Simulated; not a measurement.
# Geometry relaxation of CH12O5 (part 3 of 3)

Continued. System: CH12O5 (disordered cell, 18 atoms in the cell). Method: DFT PBE-D3(BJ), scalar-relativistic, plane waves, PAW, no spin polarisation; cutoff 420 eV, 1×1×1 k-mesh, Fermi–Dirac smearing of 0.02 eV. It belongs to a series of runs on one base structure; here: start relaxed.

Geometry of the input (Å; fractional positions):
```
5.7185  0.0000  0.0000
0.0000  5.7185  0.0000
0.0000  0.0000  5.7185
O  0.0997  1.0440  0.7839
H  0.1980  0.9542  0.6792
H  -0.0464  0.9583  0.7866
O  0.9020  0.4522  0.4098
H  1.0117  0.4230  0.2842
H  0.7503  0.4381  0.3358
O  0.7433  0.4432  0.9020
H  0.7360  0.5869  0.8128
H  0.7444  0.3217  0.7841
O  0.4117  0.2640  0.3083
H  0.4119  0.3190  0.1481
H  0.3942  0.0961  0.2939
C  0.8522  0.9752  0.2043
O  0.6875  0.9353  0.0221
H  0.8793  0.8069  0.2895
H  0.6612  1.0837  -0.0558
H  1.0209  1.0375  0.1376
H  0.7875  1.0998  0.3349
```

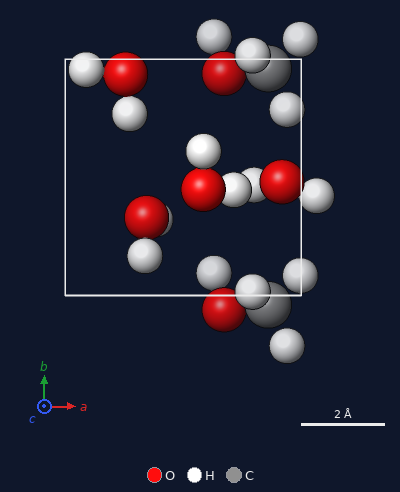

The geometry at step 13 of the log (spheres-only view of the cell of the calculation, along the c axis).

Key numbers

```tsv
quantity	value
outcome	converged
electrons treated	46
free energy	−3280.9583 eV
Fermi energy	−0.327 eV
gap on the k-point mesh	4.66 eV
final volume	187.00 Å³
largest force (length of the vector) at the end	0.295 eV/Å
hardware	1 thread of Arm Neoverse V1, 24 GiB of memory available, shared host
wall time	16 s
peak memory	0.31 GiB
```

Remarks

The program warns: the exchange-correlation potential is rough where the density is thin. The input asks for low accuracy. The k-point mesh may be coarse for a cell of this size, so the results may not be converged.
